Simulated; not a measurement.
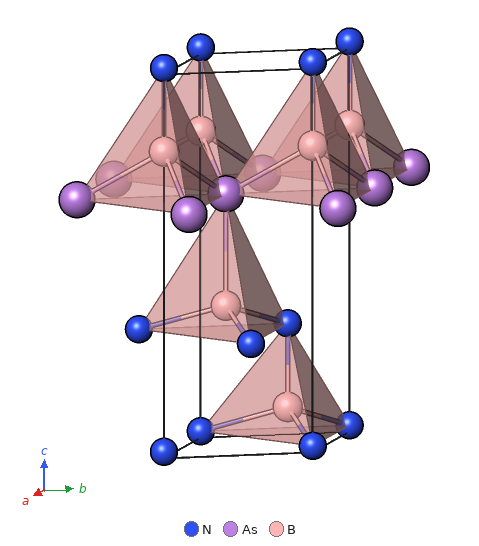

The figure gives a polyhedral picture of the atoms, viewed slightly off an axis. The conventional unit cell is outlined; an atom on or near a face, edge or corner is repeated at each equivalent position. A few atoms beyond the faces are included.

B₃AsN₂, space group P3m1 (No. 156), a = 2.843 Å, b = 2.843 Å, c = 7.104 Å, α = 90.00°, β = 90.00°, γ = 120.00°. Source of the structure: a structure type filled with these elements by a generator (whether the compound takes this form wasn't checked). Earlier steps of the study, as a rule a relaxation of our own, may have changed the cell and positions, so they can lie some per cent off the listed ones. A calculation with the program used it as input.

This one geometry was computed with an electronic-structure code (DFT, plane waves, PAW) at three levels of theory: PBE, r2SCAN and PBE with spin-orbit coupling. It was relaxed beforehand with r2SCAN.

**Which level gives the highest pressure at this volume, and what does that say about its equilibrium volume?**

Highest: PBE (3.0 GPa) and PBE with spin-orbit coupling (3.0 GPa), which points to the largest equilibrium volume. Lowest, with the smallest volume: r2SCAN (0.0 GPa). Levels within 0.5 GPa of each other can't be told apart.

**How does the band gap change with the level of theory?**

All levels give a metal, though semilocal functionals underestimate gaps and can close a small one.

**Collect the results in a table.**

| level | cutoff (eV) | k-mesh of the run's cell | gap (eV) | pressure (GPa) |
| --- | --- | --- | --- | --- |
| PBE | 420 | 12×12×4 | metal | 3.0 |
| r2SCAN | 500 | 12×12×4 | metal | 0.0 |
| PBE with spin-orbit coupling | 420 | 12×12×4 | metal | 3.0 |

Gaps are taken on the k-mesh, the band path or extra points of each run.

Time and hardware: 3 timed runs behind this (inputs of 6 atoms) took 4.3 to 21 s of wall time each, on 4 threads of Arm Neoverse V1. Among them: PBE band structure, 4.3 s; r2SCAN single point, 8.2 s. Launch command: `dft run input.yaml --threads 4 --pin off --max-ram 6451MiB --backend cpu --events-out ev --progress --plain --runs-dir out`. Each time covers all that its run computed. The hosts were shared with other jobs. The program was a development build.
